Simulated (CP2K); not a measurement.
# NEXAFS of thioanisole from linear-response TDDFT, part 2 of 2

Aim: the absorption lines of gas-phase thioanisole (S L₂,₃ edge), atom by atom, and how they depend on functional, basis and the core-level correction.

CP2K 2026.2; core excitations of thioanisole by linear-response TDDFT with core-valence separation.

So far. Step 2 (Relaxing the start structure): The optimisation converged. Bond lengths (Å): C1–S2 1.806, S2–C3 1.765, C3–C4 1.404, C3–C8 1.409, C4–C5 1.400, C5–C6 1.396, C6–C7 1.401, C7–C8 1.393, C–H 1.088 to 1.098. Step 4 (GW2X correction, S L₂,₃ edge): The lowest line over the strength cut lies at 166.96 eV, against 163.95 eV (PBEh(45%), aug-cc-pVDZ).

## Step 5: Another functional, S L₂,₃ edge

Level of this step: core excitations by linear-response TDDFT with core-valence separation, all-electron GAPW, PBEh(60%), spin-orbit coupling (CP2K).

Changed: functional from PBEh(45%) to PBEh(60%).

run.inp reads:

```
&GLOBAL
  PROJECT mol
  RUN_TYPE ENERGY
  PRINT_LEVEL LOW
  PREFERRED_DIAG_LIBRARY SCALAPACK
&END GLOBAL
&FORCE_EVAL
  &DFT
    BASIS_SET_FILE_NAME EMSL_BASIS_SETS
    POTENTIAL_FILE_NAME POTENTIAL
    AUTO_BASIS RI_XAS MEDIUM
    CHARGE 0
    &MGRID
      CUTOFF 300
      REL_CUTOFF 50
      NGRIDS 5
    &END MGRID
    &QS
      METHOD GAPW
    &END QS
    &POISSON
      PERIODIC NONE
      PSOLVER WAVELET
    &END POISSON
    &SCF
      SCF_GUESS ATOMIC
      EPS_SCF 1.0E-07
      MAX_SCF 60
    &END SCF
    &RELATIVISTIC
      METHOD ZORA
      ZORA_TYPE MP
      TRANSFORMATION ATOM
    &END RELATIVISTIC
    &XC
      &XC_FUNCTIONAL
        &HYB_GGA_XC_PBEH
          _BETA 0.60
        &END HYB_GGA_XC_PBEH
      &END XC_FUNCTIONAL
      &HF
        FRACTION 0.6
        &MEMORY
          MAX_MEMORY 6000
        &END MEMORY
      &END HF
    &END XC
    &XAS_TDP
      &DONOR_STATES
        DEFINE_EXCITED BY_INDEX
        ATOM_LIST 2
        STATE_TYPES 2p
        N_SEARCH 12
        LOCALIZE
      &END DONOR_STATES
      TAMM_DANCOFF T
      N_EXCITED 16
      EXCITATIONS RCS_SINGLET
      EXCITATIONS RCS_TRIPLET
      SOC
      GRID S 150 200
      &KERNEL
        RI_REGION 3
        &XC_FUNCTIONAL
          &HYB_GGA_XC_PBEH
            _BETA 0.60
          &END HYB_GGA_XC_PBEH
        &END XC_FUNCTIONAL
        &EXACT_EXCHANGE
          FRACTION 0.6
        &END EXACT_EXCHANGE
      &END KERNEL
    &END XAS_TDP
    &LOCALIZE
    &END LOCALIZE
  &END DFT
  &SUBSYS
    &CELL
      ABC 16 16 16
      PERIODIC NONE
    &END CELL
    &TOPOLOGY
      &CENTER_COORDINATES
      &END CENTER_COORDINATES
    &END TOPOLOGY
    &COORD
      C    -2.799745   -0.870042   -0.369558
      S    -1.999019    0.705019   -0.743372
      C    -0.325014    0.449297   -0.245566
      C     0.184733   -0.752746    0.271451
      C     1.533698   -0.841727    0.635355
      C     2.387137    0.254110    0.491691
      C     1.878829    1.453734   -0.022305
      C     0.538237    1.554372   -0.387922
      H    -3.852777   -0.737941   -0.647127
      H    -2.377911   -1.691270   -0.963188
      H    -2.743427   -1.108447    0.700448
      H    -0.457177   -1.622724    0.394716
      H     1.914724   -1.781672    1.035737
      H     3.435776    0.177313    0.776008
      H     2.530949    2.319773   -0.139246
      H     0.150988    2.492952   -0.787123
    &END COORD
    &KIND C
      BASIS_SET aug-cc-pVDZ
      POTENTIAL ALL
    &END KIND
    &KIND S
      BASIS_SET aug-cc-pVDZ
      POTENTIAL ALL
    &END KIND
    &KIND H
      BASIS_SET aug-cc-pVDZ
      POTENTIAL ALL
    &END KIND
  &END SUBSYS
&END FORCE_EVAL
```

Command:

```console
$ OMP_NUM_THREADS=2 cp2k.psmp -i run.inp -o run.out
```

Numbers of over 12 decimals in the logs are rounded to 6 here.

The log of the run:

```text
 [... SCF ...]
 Total energy:                                              -671.102950
 [...]
  # Start of calculations for donor state of type 2p for atom   2 of kind S
    The following localized MO(s) have been associated with the donor state(s)
    based on the overlap with the components of a minimal STO basis:
                                             Spin   MO index     overlap(sum)
                                                1         10          1.61214
[...]
1        12      1.000
    Calculations done:
    First singlet XAS excitation energy (eV):                167.127242
    First triplet XAS excitation energy (eV):                166.775911
    First SOC XAS excitation energy (eV):                    166.457223
  !===========================================================================!
  !     End of TDDFPT driven X-rays absorption spectroscopy calculations      !
  !===========================================================================!
 ENERGY| Total FORCE_EVAL ( QS ) energy [hartree]           -671.102950
```

The job ended after 3.9 min (2 threads of Arm Neoverse V1, shared host; peak memory 4.2 GiB).

The lowest line over the strength cut lies at 166.69 eV, against 163.95 eV (PBEh(45%), aug-cc-pVDZ).

## Step 6: GW2X on another functional, S L₂,₃ edge

Changed: functional from PBEh(45%) to PBEh(60%) and GW2X switched on. The orbitals of the earlier run with this functional and basis are copied in, so most of the SCF is skipped.

run.inp reads:

```
&GLOBAL
  PROJECT mol
  RUN_TYPE ENERGY
  PRINT_LEVEL LOW
  PREFERRED_DIAG_LIBRARY SCALAPACK
&END GLOBAL
&FORCE_EVAL
  &DFT
    BASIS_SET_FILE_NAME EMSL_BASIS_SETS
    POTENTIAL_FILE_NAME POTENTIAL
    AUTO_BASIS RI_XAS MEDIUM
    CHARGE 0
    &MGRID
      CUTOFF 300
      REL_CUTOFF 50
      NGRIDS 5
    &END MGRID
    &QS
      METHOD GAPW
    &END QS
    &POISSON
      PERIODIC NONE
      PSOLVER WAVELET
    &END POISSON
    &SCF
      SCF_GUESS RESTART
      EPS_SCF 1.0E-07
      MAX_SCF 60
    &END SCF
    &RELATIVISTIC
      METHOD ZORA
      ZORA_TYPE MP
      TRANSFORMATION ATOM
    &END RELATIVISTIC
    &XC
      &XC_FUNCTIONAL
        &HYB_GGA_XC_PBEH
          _BETA 0.60
        &END HYB_GGA_XC_PBEH
      &END XC_FUNCTIONAL
      &HF
        FRACTION 0.6
        &MEMORY
          MAX_MEMORY 6000
        &END MEMORY
      &END HF
    &END XC
    &XAS_TDP
      &DONOR_STATES
        DEFINE_EXCITED BY_INDEX
        ATOM_LIST 2
        STATE_TYPES 2p
        N_SEARCH 12
        LOCALIZE
      &END DONOR_STATES
      TAMM_DANCOFF T
      N_EXCITED 16
      EXCITATIONS RCS_SINGLET
      EXCITATIONS RCS_TRIPLET
      SOC
      GRID S 150 200
      &KERNEL
        RI_REGION 3
        &XC_FUNCTIONAL
          &HYB_GGA_XC_PBEH
            _BETA 0.60
          &END HYB_GGA_XC_PBEH
        &END XC_FUNCTIONAL
        &EXACT_EXCHANGE
          FRACTION 0.6
        &END EXACT_EXCHANGE
      &END KERNEL
      &GW2X
      &END GW2X
    &END XAS_TDP
    &LOCALIZE
    &END LOCALIZE
  &END DFT
  &SUBSYS
    &CELL
      ABC 16 16 16
      PERIODIC NONE
    &END CELL
    &TOPOLOGY
      &CENTER_COORDINATES
      &END CENTER_COORDINATES
    &END TOPOLOGY
    &COORD
      C    -2.799745   -0.870042   -0.369558
      S    -1.999019    0.705019   -0.743372
      C    -0.325014    0.449297   -0.245566
      C     0.184733   -0.752746    0.271451
      C     1.533698   -0.841727    0.635355
      C     2.387137    0.254110    0.491691
      C     1.878829    1.453734   -0.022305
      C     0.538237    1.554372   -0.387922
      H    -3.852777   -0.737941   -0.647127
      H    -2.377911   -1.691270   -0.963188
      H    -2.743427   -1.108447    0.700448
      H    -0.457177   -1.622724    0.394716
      H     1.914724   -1.781672    1.035737
      H     3.435776    0.177313    0.776008
      H     2.530949    2.319773   -0.139246
      H     0.150988    2.492952   -0.787123
    &END COORD
    &KIND C
      BASIS_SET aug-cc-pVDZ
      POTENTIAL ALL
    &END KIND
    &KIND S
      BASIS_SET aug-cc-pVDZ
      POTENTIAL ALL
    &END KIND
    &KIND H
      BASIS_SET aug-cc-pVDZ
      POTENTIAL ALL
    &END KIND
  &END SUBSYS
&END FORCE_EVAL
```

The log of the run:

```text
 [... SCF ...]
 Total energy:                                              -671.102950
 [...]
  # Start of calculations for donor state of type 2p for atom   2 of kind S
    The following localized MO(s) have been associated with the donor state(s)
    based on the overlap with the components of a minimal STO basis:
                                             Spin   MO index     overlap(sum)
                                                1         10          1.61214
[...]
First SOC XAS excitation energy (eV):                    165.474495
    Ionization potentials for XPS (GW2X + SOC):              171.619431
                                                             170.552517
                                                             170.456807
  !===========================================================================!
  !     End of TDDFPT driven X-rays absorption spectroscopy calculations      !
  !===========================================================================!
 ENERGY| Total FORCE_EVAL ( QS ) energy [hartree]           -668.959212
```

Run time: 76 s. Hardware: 2 threads; peak memory 4.5 GiB.

The closing ENERGY line (-668.959 Ha) differs from the SCF total energy (-671.103 Ha); it is printed after the GW2X step and isn't used here.

The lowest line over the strength cut lies at 165.74 eV, against 163.95 eV (PBEh(45%), aug-cc-pVDZ).

Core ionisation energies at this level: S2 170.46/170.55/171.62 eV; the 2p½ level lies 1.11 eV above the 2p3/2 pair.

## Step 7: Another basis, S L₂,₃ edge

Changed: basis from aug-cc-pVDZ to pc-2.

run.inp reads:

```
&GLOBAL
  PROJECT mol
  RUN_TYPE ENERGY
  PRINT_LEVEL LOW
  PREFERRED_DIAG_LIBRARY SCALAPACK
&END GLOBAL
&FORCE_EVAL
  &DFT
    BASIS_SET_FILE_NAME EMSL_BASIS_SETS
    POTENTIAL_FILE_NAME POTENTIAL
    AUTO_BASIS RI_XAS MEDIUM
    CHARGE 0
    &MGRID
      CUTOFF 300
      REL_CUTOFF 50
      NGRIDS 5
    &END MGRID
    &QS
      METHOD GAPW
    &END QS
    &POISSON
      PERIODIC NONE
      PSOLVER WAVELET
    &END POISSON
    &SCF
      SCF_GUESS ATOMIC
      EPS_SCF 1.0E-07
      MAX_SCF 60
    &END SCF
    &RELATIVISTIC
      METHOD ZORA
      ZORA_TYPE MP
      TRANSFORMATION ATOM
    &END RELATIVISTIC
    &XC
      &XC_FUNCTIONAL
        &HYB_GGA_XC_PBEH
          _BETA 0.45
        &END HYB_GGA_XC_PBEH
      &END XC_FUNCTIONAL
      &HF
        FRACTION 0.45
        &MEMORY
          MAX_MEMORY 6000
        &END MEMORY
      &END HF
    &END XC
    &XAS_TDP
      &DONOR_STATES
        DEFINE_EXCITED BY_INDEX
        ATOM_LIST 2
        STATE_TYPES 2p
        N_SEARCH 12
        LOCALIZE
      &END DONOR_STATES
      TAMM_DANCOFF T
      N_EXCITED 16
      EXCITATIONS RCS_SINGLET
      EXCITATIONS RCS_TRIPLET
      SOC
      GRID S 150 200
      &KERNEL
        RI_REGION 3
        &XC_FUNCTIONAL
          &HYB_GGA_XC_PBEH
            _BETA 0.45
          &END HYB_GGA_XC_PBEH
        &END XC_FUNCTIONAL
        &EXACT_EXCHANGE
          FRACTION 0.45
        &END EXACT_EXCHANGE
      &END KERNEL
    &END XAS_TDP
    &LOCALIZE
    &END LOCALIZE
  &END DFT
  &SUBSYS
    &CELL
      ABC 16 16 16
      PERIODIC NONE
    &END CELL
    &TOPOLOGY
      &CENTER_COORDINATES
      &END CENTER_COORDINATES
    &END TOPOLOGY
    &COORD
      C    -2.799745   -0.870042   -0.369558
      S    -1.999019    0.705019   -0.743372
      C    -0.325014    0.449297   -0.245566
      C     0.184733   -0.752746    0.271451
      C     1.533698   -0.841727    0.635355
      C     2.387137    0.254110    0.491691
      C     1.878829    1.453734   -0.022305
      C     0.538237    1.554372   -0.387922
      H    -3.852777   -0.737941   -0.647127
      H    -2.377911   -1.691270   -0.963188
      H    -2.743427   -1.108447    0.700448
      H    -0.457177   -1.622724    0.394716
      H     1.914724   -1.781672    1.035737
      H     3.435776    0.177313    0.776008
      H     2.530949    2.319773   -0.139246
      H     0.150988    2.492952   -0.787123
    &END COORD
    &KIND C
      BASIS_SET pc-2
      POTENTIAL ALL
    &END KIND
    &KIND S
      BASIS_SET pc-2
      POTENTIAL ALL
    &END KIND
    &KIND H
      BASIS_SET pc-2
      POTENTIAL ALL
    &END KIND
  &END SUBSYS
&END FORCE_EVAL
```

The log of the run:

```text
 [... SCF ...]
 Total energy:                                              -671.123417
 [...]
  # Start of calculations for donor state of type 2p for atom   2 of kind S
    The following localized MO(s) have been associated with the donor state(s)
    based on the overlap with the components of a minimal STO basis:
                                             Spin   MO index     overlap(sum)
                                                1         10          1.61908
[...]
1        12      1.000
    Calculations done:
    First singlet XAS excitation energy (eV):                163.589355
    First triplet XAS excitation energy (eV):                163.318051
    First SOC XAS excitation energy (eV):                    162.967794
  !===========================================================================!
  !     End of TDDFPT driven X-rays absorption spectroscopy calculations      !
  !===========================================================================!
 ENERGY| Total FORCE_EVAL ( QS ) energy [hartree]           -671.123417
```

It took 4.8 min on 2 threads; peak memory 7.2 GiB; 8.8 min of CPU time.

The lowest line over the strength cut lies at 163.19 eV, against 163.95 eV (PBEh(45%), aug-cc-pVDZ).

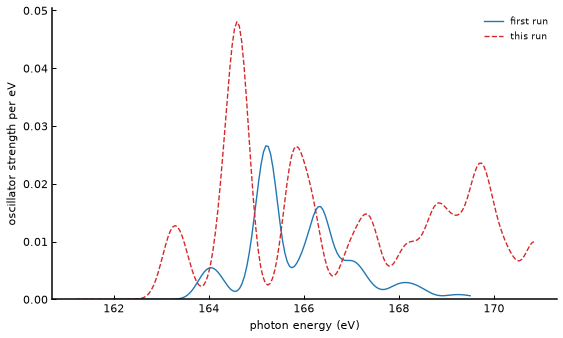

This run beside the first.

## Step 8: Another input, S L₂,₃ edge

In this try the input is made faulty on purpose, to show what that does.

run.inp reads:

```
&GLOBAL
  PROJECT mol
  RUN_TYPE ENERGY
  PRINT_LEVEL LOW
  PREFERRED_DIAG_LIBRARY SCALAPACK
&END GLOBAL
&FORCE_EVAL
  &DFT
    BASIS_SET_FILE_NAME EMSL_BASIS_SETS
    POTENTIAL_FILE_NAME POTENTIAL
    AUTO_BASIS RI_XAS MEDIUM
    CHARGE 0
    &MGRID
      CUTOFF 300
      REL_CUTOFF 50
      NGRIDS 5
    &END MGRID
    &QS
      METHOD GAPW
    &END QS
    &POISSON
      PERIODIC NONE
      PSOLVER WAVELET
    &END POISSON
    &SCF
      SCF_GUESS RESTART
      EPS_SCF 1.0E-07
      MAX_SCF 60
    &END SCF
    &RELATIVISTIC
      METHOD ZORA
      ZORA_TYPE MP
      TRANSFORMATION ATOM
    &END RELATIVISTIC
    &XC
      &XC_FUNCTIONAL
        &HYB_GGA_XC_PBEH
          _BETA 0.45
        &END HYB_GGA_XC_PBEH
      &END XC_FUNCTIONAL
      &HF
        FRACTION 0.45
        &MEMORY
          MAX_MEMORY 6000
        &END MEMORY
      &END HF
    &END XC
    &XAS_TDP
      &DONOR_STATES
        DEFINE_EXCITED BY_INDEX
        ATOM_LIST 2
        STATE_TYPES 2p
        N_SEARCH 12
        LOCALIZE
      &END DONOR_STATES
      TAMM_DANCOFF T
      N_EXCITED 16
      EXCITATIONS RCS_SINGLET
      EXCITATIONS RCS_TRIPLET
      SOC
      GRID S 10 15
      &KERNEL
        RI_REGION 3
        &XC_FUNCTIONAL
          &HYB_GGA_XC_PBEH
            _BETA 0.45
          &END HYB_GGA_XC_PBEH
        &END XC_FUNCTIONAL
        &EXACT_EXCHANGE
          FRACTION 0.45
        &END EXACT_EXCHANGE
      &END KERNEL
    &END XAS_TDP
    &LOCALIZE
    &END LOCALIZE
  &END DFT
  &SUBSYS
    &CELL
      ABC 16 16 16
      PERIODIC NONE
    &END CELL
    &TOPOLOGY
      &CENTER_COORDINATES
      &END CENTER_COORDINATES
    &END TOPOLOGY
    &COORD
      C    -2.799745   -0.870042   -0.369558
      S    -1.999019    0.705019   -0.743372
      C    -0.325014    0.449297   -0.245566
      C     0.184733   -0.752746    0.271451
      C     1.533698   -0.841727    0.635355
      C     2.387137    0.254110    0.491691
      C     1.878829    1.453734   -0.022305
      C     0.538237    1.554372   -0.387922
      H    -3.852777   -0.737941   -0.647127
      H    -2.377911   -1.691270   -0.963188
      H    -2.743427   -1.108447    0.700448
      H    -0.457177   -1.622724    0.394716
      H     1.914724   -1.781672    1.035737
      H     3.435776    0.177313    0.776008
      H     2.530949    2.319773   -0.139246
      H     0.150988    2.492952   -0.787123
    &END COORD
    &KIND C
      BASIS_SET aug-cc-pVDZ
      POTENTIAL ALL
    &END KIND
    &KIND S
      BASIS_SET aug-cc-pVDZ
      POTENTIAL ALL
    &END KIND
    &KIND H
      BASIS_SET aug-cc-pVDZ
      POTENTIAL ALL
    &END KIND
  &END SUBSYS
&END FORCE_EVAL
```

The log of the run:

```text
 [... SCF ...]
 Total energy:                                              -671.055838
 [...]
  # Start of calculations for donor state of type 2p for atom   2 of kind S
    The following localized MO(s) have been associated with the donor state(s)
    based on the overlap with the components of a minimal STO basis:
                                             Spin   MO index     overlap(sum)
                                                1         10          1.61671
[...]
1        12      1.000
    Calculations done:
    First singlet XAS excitation energy (eV):                164.343103
    First triplet XAS excitation energy (eV):                164.129350
    First SOC XAS excitation energy (eV):                    163.778485
  !===========================================================================!
  !     End of TDDFPT driven X-rays absorption spectroscopy calculations      !
  !===========================================================================!
 ENERGY| Total FORCE_EVAL ( QS ) energy [hartree]           -671.055838
```

It took 65 s on 2 threads; peak memory 4.1 GiB; 1.9 min of CPU time.

The input has a fault: the atomic grid of the kernel is far too coarse. The lowest line over the strength cut lies at 163.95 eV, against 163.95 eV (PBEh(45%), aug-cc-pVDZ).

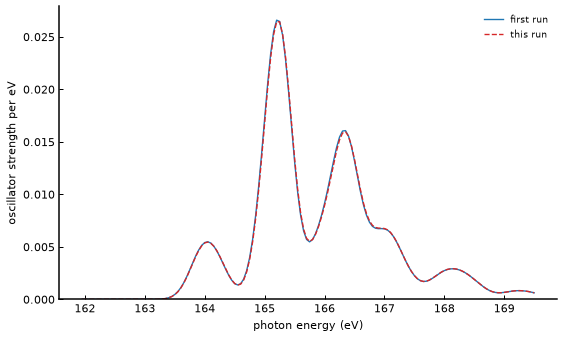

This run beside the first.

## Step 9: The S L₂,₃ edge level by level

```csv
level,exact exchange (%),S2 (eV)
PBEh(45%),45,164.1
PBEh(60%),60,166.8
PBEh(45%) + GW2X,45,167.1
PBEh(60%) + GW2X,60,165.8
```

First maxima of the broadened partial spectra.

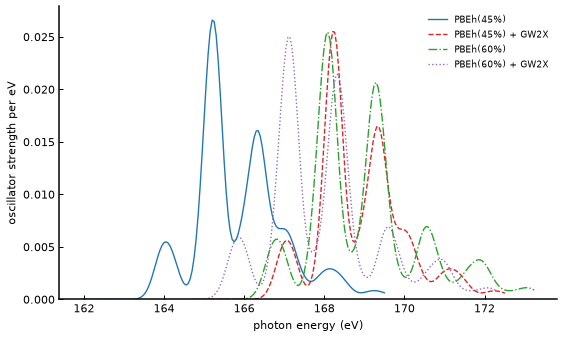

The spectrum at each level.

## Step 10: Outcome

```yaml
s_l_edge_leading_lines_pbeh_45_gw2x: S2 168.25 eV
```

In words: Lines are vertical, at one geometry, with no vibrational structure. GW2X ionisation energies and lines can be off by 1 to 2 eV either way, and a good line position may hide errors that cancel. Rydberg lines, and the discretised continuum above threshold, depend on the basis and the box.

[Banner, clock and machine lines of the logs are left out without a mark of their own.]

[Logs are printed without paths, hosts, clocks, repeated set-up lines and the standing remarks that a program may print on its own settings, such as how far it seeks lower states.]

[Hosts, paths, dates, database ids (printed as entryN), source tags and the programs' standing remarks are cut or masked in the printed files.]
